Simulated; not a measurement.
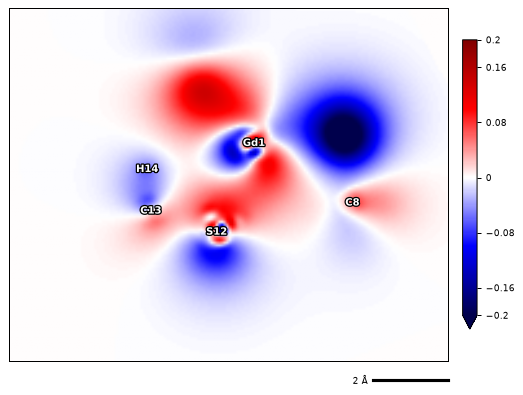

*C$_{3}$H$_{9}$GdS$_{3}$ (Gd(SMe)3) (octet). The HOMO−1 (α) on the plane of atoms Gd1, S12 and C13 (values in Å⁻³ᐟ²; the overall sign is arbitrary).*

Geometry: PBE-D4/def2-SVP.

Theory: UKS PBE0-D4/def2-TZVP.

Input

```
crystal:
  periodic: [false, false, false]
  atoms:
    - {symbol: Gd, position_ang: [0.265828, 0.979150, 0.659393]}
    - {symbol: S, position_ang: [2.729662, 0.285856, 0.811033]}
    - {symbol: C, position_ang: [2.223643, -0.675650, -0.676440]}
    - {symbol: H, position_ang: [1.117111, -0.648162, -0.910314]}
    - {symbol: H, position_ang: [2.443265, -1.752197, -0.537127]}
    - {symbol: H, position_ang: [2.745660, -0.305907, -1.579439]}
    - {symbol: S, position_ang: [-0.185899, 2.899259, -0.950773]}
    - {symbol: C, position_ang: [-1.977487, 2.494096, -0.800955]}
    - {symbol: H, position_ang: [-2.193503, 1.661749, -0.080357]}
    - {symbol: H, position_ang: [-2.382398, 2.169755, -1.778773]}
    - {symbol: H, position_ang: [-2.538330, 3.382297, -0.450786]}
    - {symbol: S, position_ang: [-1.454314, -0.930071, 0.514260]}
    - {symbol: C, position_ang: [-0.366483, -2.185247, 1.318099]}
    - {symbol: H, position_ang: [0.622709, -1.770310, 1.619560]}
    - {symbol: H, position_ang: [-0.184814, -3.024134, 0.617927]}
    - {symbol: H, position_ang: [-0.864661, -2.580483, 2.224673]}
basis:
  gaussian: {orbitals: def2-TZVP, initial_orbitals: start.molden}
magnetization: {spin_polarized: true, initial_magnetization: 7}
hamiltonian: {xc: pbe0, dispersion: d4}
scf: {omitted_lower_state_checks: [starts]}
output: {orbitals: {seedname: orbitals}}
```

Launched as:

```sh
dft run in.yaml --threads 4 --pin off --events-out ev --progress --plain --max-ram 6963MiB
```

**Describe this orbital and give its energy.**

Its weight (Hirshfeld) is mainly on S12 (about 50 %), S7 (about 20 %), S2 (about 10 %) and Gd1 (about 10 %); largely a combination of lone pairs on S12, S7 and S2. Its energy is −6.71 eV.

Time and hardware: the PBE0-D4/def2-TZVP single point behind this (16 atoms in its input) needed 44 s of wall time on 4 threads of Arm Neoverse V2. The host was shared with other jobs. The program was a development build.
